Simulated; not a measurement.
# NaGeCl3 (built on the sites of a database entry of CsGeBr3): following an unstable mode, part 2 of 3

Which phase does NaGeCl3 (built on the sites of a database entry of CsGeBr3) fall into along its unstable mode, and how much energy does it gain?

DFT PBEsol, scalar-relativistic, plane waves, PAW.

So far, highest frequency on the path or at a solved wavevector (cm⁻¹): step 2 (phonons on a q mesh) 270. Also lowest frequency on the path (cm⁻¹): step 2 -90.6.

The structure was built from a prototype and need not be the compound's stable phase.

**6. Relaxing from the distorted cell**

Starting from the lowest point found, all atoms and the cell are let go, so that strain and other modes of the same symmetry can join in.

Contents of input.yaml:

```yaml
crystal:
  lattice:
    - [5.1317724219, 0.0, 0.0]
    - [0.0, 5.1317724219, 0.0]
    - [0.0, 0.0, 5.1317724219]
  atoms:
    - { symbol: Na, position: [0.0, 0.0826739835, 0.0826739835] }
    - { symbol: Ge, position: [0.5, 0.4988000496, 0.4988000496] }
    - { symbol: Cl, position: [0.5, 0.4767117752, -0.0045802052] }
    - { symbol: Cl, position: [0.5, -0.0045802052, 0.4767117752] }
    - { symbol: Cl, position: [0.0, 0.4767117752, 0.4767117752] }
kpoints:
  mp_grid: { grid: [6, 6, 6] }
hamiltonian:
  xc: pbesol
scf:
  occupations: { method: fixed }
output:
  forces: true
  stress: true
  eigenvalues: true
relax:
  adjacent_minimum: "off"
  f_tol: 0.002
  max_steps: 120
  cell: { stress_tol: 0.03 }
```

Started as:

```console
> dft run input.yaml --threads 8 --pin off --max-ram 14336MiB --backend cpu --events-out ev --progress --plain --runs-dir out
```

Numbers of over 12 decimals in the logs are rounded to 6 here.

The program printed:

```text
[...]
Crystal: 5 atoms, lattice volume = 135.146 Å³
Basis set: ecut = 420 eV, 2601 PW (Γ), exchange–correlation on 72×72×72 points (8 copies of the dense FFT grid, shifted against one another)
Bands: 27, of which v1, the nominal top of the filled ones, is band 22 counted from 1 (21 counted from 0)
Symmetry: 4 space group operations
[...]
k-points: 52 of 216 (time reversal used)
[...]
SCF iter   1: F=—  HF=-8917.263158 eV  |F-HF|=—  |Δ(HF+E_count)|=         —  Δρ=2.80e-3  dr2=1.42e-2  ethr=1.77e-3  ⟨swp⟩=4.8  Hψ=5211  notcnv=0  defer=127
[...]
SCF iter   7: F=-8917.255713 eV  HF=-8917.255713 eV  |F-HF|=8.35e-8  |Δ(HF+E_count)|=   3.76e-7  Δρ=6.37e-6  dr2=6.90e-8  ethr=2.27e-10  ⟨swp⟩=9.8  Hψ=7535  notcnv=0
SCF 1 converged in 7 iterations: F = -8917.255713 eV  dr2 = 6.90e-8
[...]
relax step   1: F+E_penalty+E_count = -8917.25571317 eV  Δ(F+E_penalty+E_count) = +0.000e0 eV  max|allowed force component| = 1.355e-1 eV/Å  Δτ_max = 0.0000 Å  P = +0.365 GPa  Ω = 135.146 Å³  (7 SCF iters, dr2 threshold 1.00e-7 eV, accepted)
Crystal: 5 atoms, lattice volume = 138.049 Å³
Basis set: ecut = 420 eV, 2705 PW (Γ), exchange–correlation on 72×72×72 points (8 copies of the dense FFT grid, shifted against one another)
[...]
iter 1 solved again at ethr=1.53e-4 eV; its pass at ethr=3.10e-3 eV (dr2=6.74e-2 eV) is discarded
[...]
SCF iter   7: F=-8917.287516 eV  HF=-8917.287515 eV  |F-HF|=2.77e-7  |Δ(HF+E_count)|=   2.72e-6  Δρ=4.95e-6  dr2=5.03e-8  ethr=1.14e-9  ⟨swp⟩=9.8  Hψ=7262  notcnv=0
SCF 2 converged in 7 iterations: F = -8917.287516 eV  dr2 = 5.03e-8
relax step   2: F+E_penalty+E_count = -8917.28751554 eV  Δ(F+E_penalty+E_count) = -3.180e-2 eV  max|allowed force component| = 1.233e-1 eV/Å  Δτ_max = 0.1096 Å  P = -0.158 GPa  Ω = 138.049 Å³  energy of the carried Pulay correction = -1.056e-4 eV  (7 SCF iters, dr2 threshold 5.00e-7 eV, accepted)
Crystal: 5 atoms, lattice volume = 138.561 Å³
Basis set: ecut = 420 eV, 2713 PW (Γ), exchange–correlation on 72×72×72 points (8 copies of the dense FFT grid, shifted against one another)
[...]
SCF iter   7: F=-8917.324417 eV  HF=-8917.324417 eV  |F-HF|=2.35e-7  |Δ(HF+E_count)|=   1.42e-6  Δρ=8.01e-6  dr2=1.18e-7  ethr=1.14e-9  ⟨swp⟩=10.2  Hψ=6866  notcnv=0
SCF 3 converged in 7 iterations: F = -8917.324417 eV  dr2 = 1.18e-7
relax step   3: F+E_penalty+E_count = -8917.32441731 eV  Δ(F+E_penalty+E_count) = -3.690e-2 eV  max|allowed force component| = 9.254e-2 eV/Å  Δτ_max = 0.1950 Å  P = +0.120 GPa  Ω = 138.561 Å³  energy of the carried Pulay correction = -1.240e-4 eV  (7 SCF iters, dr2 threshold 5.00e-7 eV, accepted)
[... from here on, the SCF cycles and remarks between the steps are left out ...]
relax step   4: F+E_penalty+E_count = -8917.33834399 eV  Δ(F+E_penalty+E_count) = -1.393e-2 eV  max|allowed force component| = 1.740e-1 eV/Å  Δτ_max = 0.0966 Å  P = -0.078 GPa  Ω = 139.971 Å³  energy of the carried Pulay correction = -1.743e-4 eV  (6 SCF iters, dr2 threshold 5.00e-7 eV, accepted)
relax step   5: F+E_penalty+E_count = -8917.37691523 eV  Δ(F+E_penalty+E_count) = -3.857e-2 eV  max|allowed force component| = 1.214e-1 eV/Å  Δτ_max = 0.1685 Å  P = +0.626 GPa  Ω = 140.856 Å³  energy of the carried Pulay correction = -2.056e-4 eV  (7 SCF iters, dr2 threshold 5.00e-7 eV, accepted)
relax step   6: F+E_penalty+E_count = -8917.39649219 eV  Δ(F+E_penalty+E_count) = -1.958e-2 eV  max|allowed force component| = 2.286e-1 eV/Å  Δτ_max = 0.0775 Å  P = +0.753 GPa  Ω = 143.884 Å³  energy of the carried Pulay correction = -3.113e-4 eV  (6 SCF iters, dr2 threshold 5.00e-7 eV, accepted)
relax step   7: F+E_penalty+E_count = -8917.42574947 eV  Δ(F+E_penalty+E_count) = -2.926e-2 eV  max|allowed force component| = 4.758e-2 eV/Å  Δτ_max = 0.0735 Å  P = -0.197 GPa  Ω = 149.504 Å³  energy of the carried Pulay correction = -5.014e-4 eV  (6 SCF iters, dr2 threshold 5.00e-7 eV, accepted)
relax step   8: F+E_penalty+E_count = -8917.42837176 eV  Δ(F+E_penalty+E_count) = -2.622e-3 eV  max|allowed force component| = 3.201e-2 eV/Å  Δτ_max = 0.0517 Å  P = -0.081 GPa  Ω = 147.961 Å³  energy of the carried Pulay correction = -4.500e-4 eV  (6 SCF iters, dr2 threshold 2.78e-7 eV, accepted)
relax step   9: F+E_penalty+E_count = -8917.42876800 eV  Δ(F+E_penalty+E_count) = -3.962e-4 eV  max|allowed force component| = 2.355e-2 eV/Å  Δτ_max = 0.0216 Å  P = +0.065 GPa  Ω = 147.083 Å³  energy of the carried Pulay correction = -4.204e-4 eV  (7 SCF iters, dr2 threshold 6.41e-8 eV, accepted)
relax step  10: F+E_penalty+E_count = -8917.42938936 eV  Δ(F+E_penalty+E_count) = -6.214e-4 eV  max|allowed force component| = 3.989e-3 eV/Å  Δτ_max = 0.0123 Å  P = +0.011 GPa  Ω = 147.769 Å³  energy of the carried Pulay correction = -4.435e-4 eV  (6 SCF iters, dr2 threshold 3.47e-8 eV, accepted)
relax step  11: F+E_penalty+E_count = -8917.42940357 eV  Δ(F+E_penalty+E_count) = -1.421e-5 eV  max|allowed force component| = 1.134e-3 eV/Å  Δτ_max = 0.0022 Å  P = -0.001 GPa  Ω = 147.817 Å³  energy of the carried Pulay correction = -4.451e-4 eV  (6 SCF iters, dr2 threshold 9.95e-10 eV, accepted)
relax step  12: F+E_penalty+E_count = -8917.43841177 eV  Δ(F+E_penalty+E_count) = -9.008e-3 eV  max|allowed force component| = 9.404e-4 eV/Å  Δτ_max = 0.0000 Å  P = +0.115 GPa  Ω = 147.817 Å³  stress off target by 2.93e-1 GPa  SCF on the basis re-selected at this cell (its energy is not comparable with the rows above)  (9 SCF iters)
relax step  13: F+E_penalty+E_count = -8917.44157331 eV  Δ(F+E_penalty+E_count) = -3.162e-3 eV  max|allowed force component| = 1.825e-2 eV/Å  Δτ_max = 0.0255 Å  P = +0.055 GPa  Ω = 149.882 Å³  energy of the carried Pulay correction = -8.320e-5 eV  (6 SCF iters, dr2 threshold 2.14e-7 eV, accepted)
relax step  14: F+E_penalty+E_count = -8917.44218307 eV  Δ(F+E_penalty+E_count) = -6.098e-4 eV  max|allowed force component| = 1.722e-2 eV/Å  Δτ_max = 0.0258 Å  P = -0.030 GPa  Ω = 151.070 Å³  energy of the carried Pulay correction = -1.389e-4 eV  (7 SCF iters, dr2 threshold 3.89e-8 eV, accepted)
relax step  15: F+E_penalty+E_count = -8917.44223295 eV  Δ(F+E_penalty+E_count) = -4.988e-5 eV  max|allowed force component| = 4.611e-3 eV/Å  Δτ_max = 0.0029 Å  P = +0.009 GPa  Ω = 151.109 Å³  energy of the carried Pulay correction = -1.409e-4 eV  (5 SCF iters, dr2 threshold 1.85e-8 eV, accepted)
relax step  16: F+E_penalty+E_count = -8917.44223834 eV  Δ(F+E_penalty+E_count) = -5.393e-6 eV  max|allowed force component| = 1.420e-4 eV/Å  Δτ_max = 0.0007 Å  P = -0.002 GPa  Ω = 151.099 Å³  energy of the carried Pulay correction = -1.403e-4 eV  (5 SCF iters, dr2 threshold 1.33e-9 eV, accepted)
[...]
SCF iter   9: F=-8917.442372 eV  HF=-8917.442372 eV  |F-HF|=9.09e-12  |Δ(HF+E_count)|=  2.69e-10  Δρ=3.96e-8  dr2=6.63e-12  ethr=1.00e-12  ⟨swp⟩=13.8  Hψ=9075  notcnv=0
SCF 17 converged in 9 iterations: F = -8917.442372 eV  dr2 = 6.63e-12
relax step  17: F+E_penalty+E_count = -8917.44237243 eV  Δ(F+E_penalty+E_count) = -1.341e-4 eV  max|allowed force component| = 1.955e-4 eV/Å  Δτ_max = 0.0000 Å  P = -0.003 GPa  Ω = 151.099 Å³  stress off target by 4.65e-3 GPa  SCF on the basis re-selected at this cell (its energy is not comparable with the rows above)  (9 SCF iters)
[...]
SCF converged after 9 iterations
Free energy (F): -8917.442372 eV
[...]
Internal energy: -8917.442372 eV  (E = F + TS)
E sigma→0 (E₀):  -8917.442372 eV
Fermi energy:    2.645609 eV
[...]
--- Forces (eV/Å), atoms counted from 1 ---
  atom   1  Na    -0.00000000     0.00008405     0.00008405
  atom   2  Ge     0.00000000     0.00019527     0.00019527
  atom   3  Cl     0.00000000    -0.00012434    -0.00002549
  atom   4  Cl     0.00000000    -0.00002549    -0.00012434
  atom   5  Cl     0.00000000    -0.00013069    -0.00013069
  max |Σ_I F_I| component: 1.21e-6 eV/Å
--- Stress (GPa, compression-positive) ---
       -0.004650       0.000000       0.000000
        0.000000      -0.001996       0.000177
        0.000000       0.000177      -0.001996
  P = ⅓ Tr σ = -0.0029 GPa (-0.029 kbar)
--- Band table (eV; the first three rows and the last of 52) ---
  k-point 0: bands = [... 18 lower, -0.4841, -0.3433, -0.3380, 0.2367, 5.1928, 6.9052, 7.6613, 7.6741, ... 1 higher]
  k-point 1: bands = [... 18 lower, -0.4350, -0.4076, -0.2015, 0.0953, 5.4150, 6.8413, 7.3691, 7.7648, ... 1 higher]
  k-point 2: bands = [... 18 lower, -0.4502, -0.4158, -0.2555, 0.2637, 5.8240, 6.1767, 7.2828, 7.8770, ... 1 higher]
  k-point 51: bands = [... 18 lower, -0.0875, 0.1144, 0.3705, 2.6456, 4.0398, 4.2343, 4.5662, 6.5002, ... 1 higher]
--- Relaxed structure (15 steps of the walk, 15 accepted, 2 SCFs on fresh bases) ---
  F+E_penalty+E_count = -8917.44237243 eV   max|allowed force component| = 1.955e-4 eV/Å   (the final SCF, on the basis selected at the relaxed cell)
  cell:  # Å, volume = 151.0987 Å³
    - [5.155241, 0, 0]
    - [0, 5.452601, 0.648936]
    - [0, 0.648936, 5.452601]
  atoms:
    - { symbol: Na, position: [0, 0.166799, 0.166799] }
    - { symbol: Ge, position: [0.5, 0.504294, 0.504294] }
    - { symbol: Cl, position: [0.5, 0.430716, -0.054907] }
    - { symbol: Cl, position: [0.5, -0.054907, 0.430716] }
    - { symbol: Cl, position: [0, 0.483416, 0.483416] }
```

Run time: 2.2 min. Hardware: 8 threads of Arm Neoverse N1, shared host; peak memory 0.66 GiB.

Relaxation path:

| step | energy less that of the first step (eV) | largest force component (eV/Å) | pressure (GPa) | volume (Å³) |
| --- | --- | --- | --- | --- |
| 1 | 0.0000 | 0.1355 | 0.36 | 135.15 |
| 2 | -0.0318 | 0.1233 | -0.16 | 138.05 |
| 3 | -0.0687 | 0.0925 | 0.12 | 138.56 |
| 4 | -0.0826 | 0.1740 | -0.08 | 139.97 |
| 5 | -0.1212 | 0.1214 | 0.63 | 140.86 |
| 6 | -0.1408 | 0.2286 | 0.75 | 143.88 |
| 7 | -0.1700 | 0.0476 | -0.20 | 149.50 |
| 8 | -0.1727 | 0.0320 | -0.08 | 147.96 |
| 9 | -0.1731 | 0.0235 | 0.06 | 147.08 |
| 10 | -0.1737 | 0.0040 | 0.01 | 147.77 |
| 11 | -0.1737 | 0.0011 | 0.00 | 147.82 |
| 12* | -0.1827 | 0.0009 | 0.12 | 147.82 |
| 13 | -0.1859 | 0.0182 | 0.05 | 149.88 |
| 14 | -0.1865 | 0.0172 | -0.03 | 151.07 |
| 15 | -0.1865 | 0.0046 | 0.01 | 151.11 |
| 16 | -0.1865 | 0.0001 | 0.00 | 151.10 |
| 17* | -0.1867 | 0.0002 | 0.00 | 151.10 |

Relaxation steps marked * repeat the geometry before them on a plane-wave basis chosen anew for their cell, so energy and pressure can jump there.

The run keeps the 4 symmetry operations that it works with, so distortions that break them were not tested.

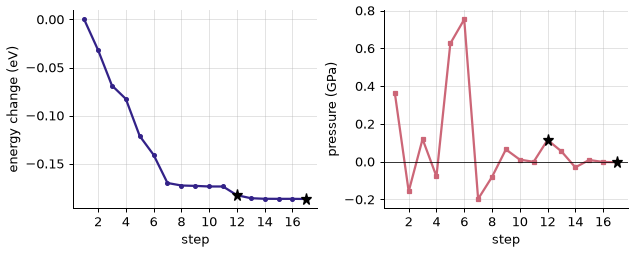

Energy and pressure along the relaxation. Stars mark steps on a basis chosen anew.

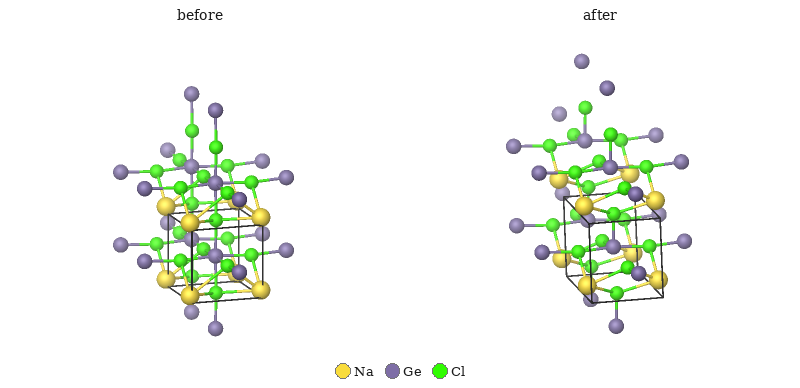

Before and after, at one scale. Bonds to atoms that aren't drawn are left out.

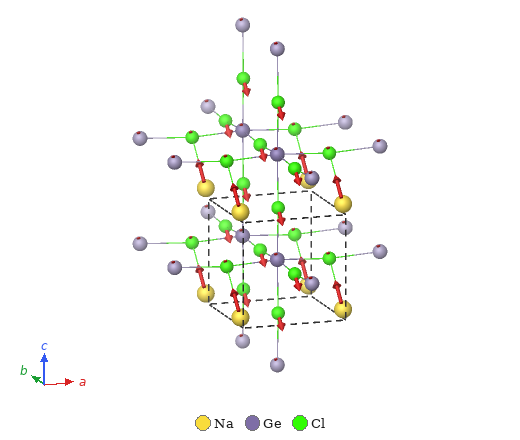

Displacements in the relaxation, exaggerated, measured against the changing cell; the longest in the cell stands for 0.73 Å. 1×2×2 cells are drawn. Some periodic images of atoms are drawn too.

| cell as run | before | after | change |
| --- | --- | --- | --- |
| a (Å) | 5.132 | 5.155 | +0.5 % |
| b (Å) | 5.132 | 5.491 | +7.0 % |
| c (Å) | 5.132 | 5.491 | +7.0 % |
| α (°) | 90.00 | 76.43 | -15.1 % |
| volume (Å³/atom) | 27.03 | 30.22 | +11.8 % |

The atoms that moved most (Å, as changes of fractional coordinates times the final cell):

| atom | dx | dy | dz | length |
| --- | --- | --- | --- | --- |
| Na1 | 0.000 | 0.513 | 0.513 | 0.726 |
| Cl4 | 0.000 | -0.304 | -0.283 | 0.416 |
| Cl3 | 0.000 | -0.283 | -0.304 | 0.416 |
| Cl5 | 0.000 | 0.041 | 0.041 | 0.058 |
| Ge2 | 0.000 | 0.034 | 0.034 | 0.047 |

The relaxed structure:

```xyz
5
Lattice="5.1552 0.0000 0.0000 0.0000 5.4526 0.6489 0.0000 0.6489 5.4526" Properties=species:S:1:pos:R:3 pbc="T T T"
Na    0.0000    1.0177    1.0177
Ge    2.5776    3.0770    3.0770
Cl    2.5776    2.3129   -0.0199
Cl    2.5776   -0.0199    2.3129
Cl    0.0000    2.9496    2.9496
```

Numbers from this step:

| Item | Value |
| --- | --- |
| pressure | -0.002881 GPa |
| gap on the k-mesh | 1.394 eV |
| volume per atom | 30.22 Å³ |

The distorted start has space group Amm2; the relaxation ends in Amm2.

**7. The new phase in its own primitive cell**

The relaxed structure is symmetrised, reduced to its primitive cell and relaxed tightly, as its phonons need.

Contents of input.yaml:

```yaml
crystal:
  lattice:
    - [5.15524056, 0.0, 0.0]
    - [0.0, 3.3967039315, 4.3144381057]
    - [0.0, -3.3967039315, 4.3144381057]
  atoms:
    - { symbol: Na, position: [0.0, 0.1667986564, 0.1667986564] }
    - { symbol: Ge, position: [0.5, 0.5042939985, 0.5042939985] }
    - { symbol: Cl, position: [0.5, 0.4307155819, 0.9450927077] }
    - { symbol: Cl, position: [0.5, 0.9450927077, 0.4307155819] }
    - { symbol: Cl, position: [0.0, 0.4834164338, 0.4834164338] }
kpoints:
  mp_grid: { grid: [6, 4, 4] }
hamiltonian:
  xc: pbesol
scf:
  occupations: { method: fixed }
output:
  forces: true
  stress: true
  eigenvalues: true
relax:
  adjacent_minimum: "off"
  f_tol: 0.001
  max_steps: 60
  cell: { stress_tol: 0.01 }
```

The program printed:

```text
[...]
Crystal: 5 atoms, lattice volume = 151.099 Å³
Basis set: ecut = 420 eV, 2985 PW (Γ), exchange–correlation on 72×80×80 points (8 copies of the dense FFT grid, shifted against one another)
Bands: 27, of which v1, the nominal top of the filled ones, is band 22 counted from 1 (21 counted from 0)
Symmetry: 4 space group operations
[...]
k-points: 28 of 96 (time reversal used)
[...]
cell:  # Å, volume = 152.1482 Å³
    - [5.154606, 0.0, 0.0]
    - [0.0, 3.394209, 4.348133]
    - [0.0, -3.394209, 4.348133]
  atoms:
    - { symbol: Na, position: [0, 0.168644, 0.168644] }
    - { symbol: Ge, position: [0.5, 0.504996, 0.504996] }
    - { symbol: Cl, position: [0.5, 0.429503, 0.944060] }
    - { symbol: Cl, position: [0.5, 0.944060, 0.429503] }
    - { symbol: Cl, position: [0, 0.483115, 0.483115] }
[key lines of the parts left out:]
SCF converged after 9 iterations
Free energy (F): -8917.437313 eV
Fermi energy:    2.564113 eV
P = ⅓ Tr σ = 0.0009 GPa (0.009 kbar)
```

It took 27 s on 8 threads; peak memory 0.57 GiB; 2.5 min of CPU time.

Step by step:

| step | energy less that of the first step (eV) | largest force component (eV/Å) | pressure (GPa) | volume (Å³) |
| --- | --- | --- | --- | --- |
| 1 | 0.0000 | 0.0194 | 0.03 | 151.10 |
| 2 | -0.0002 | 0.0087 | 0.01 | 151.53 |
| 3 | -0.0003 | 0.0083 | 0.01 | 152.02 |
| 4 | -0.0003 | 0.0047 | -0.01 | 152.21 |
| 5 | -0.0003 | 0.0011 | -0.01 | 152.19 |
| 6 | -0.0003 | 0.0002 | 0.00 | 152.15 |
| 7* | -0.0003 | 0.0002 | 0.00 | 152.15 |

Relaxation steps marked * repeat the geometry before them on a plane-wave basis chosen anew for their cell, so energy and pressure can jump there.

The run keeps the 4 symmetry operations that it works with, so distortions that break them were not tested.

| conventional cell, symmetrised | before | after | change |
| --- | --- | --- | --- |
| a (Å) | 5.155 | 5.155 | -0.0 % |
| b (Å) | 6.793 | 6.788 | -0.1 % |
| c (Å) | 8.629 | 8.696 | +0.8 % |
| volume (Å³/atom) | 30.22 | 30.43 | +0.7 % |

The atoms that moved most (Å, as changes of fractional coordinates times the final cell):

| atom | dx | dy | dz | length |
| --- | --- | --- | --- | --- |
| Na1 | 0.000 | 0.000 | 0.016 | 0.016 |
| Cl4 | 0.000 | 0.001 | -0.010 | 0.010 |
| Cl3 | 0.000 | -0.001 | -0.010 | 0.010 |
| Ge2 | 0.000 | 0.000 | 0.006 | 0.006 |

Final coordinates:

```cif
data_structure
_symmetry_space_group_name_H-M 'P 1'
_symmetry_Int_Tables_number 1
_cell_length_a 5.1546
_cell_length_b 5.5161
_cell_length_c 5.5161
_cell_angle_alpha 75.952
_cell_angle_beta 90.000
_cell_angle_gamma 90.000
_cell_volume 152.15
loop_
_atom_site_label
_atom_site_type_symbol
_atom_site_fract_x
_atom_site_fract_y
_atom_site_fract_z
_atom_site_occupancy
Na1 Na 0.00000 0.16864 0.16864 1
Ge2 Ge 0.50000 0.50500 0.50500 1
Cl3 Cl 0.50000 0.42950 0.94406 1
Cl4 Cl 0.50000 0.94406 0.42950 1
Cl5 Cl 0.00000 0.48312 0.48312 1
```

A gap read on the k-mesh alone can miss the band edges.

This step gave:

```yaml
pressure: 9.21e-4 GPa
gap_on_the_k_mesh: 1.439 eV
volume_per_atom: 30.43 Å³
direct_gap_on_mesh: 1.439 eV
```

The largest force component left is 0.22 meV/Å and the pressure is 0.001 GPa, within the tolerances set. The cell now holds 30.43 Å³/atom.

(Continued in part 3 of 3.)

[Logs are printed without paths, hosts, clocks, repeated set-up lines and the standing remarks that a program may print on its own settings, such as how far it seeks lower states.]

[Hosts, paths, dates, database ids (printed as entryN), source tags and the programs' standing remarks are cut or masked in the printed files.]
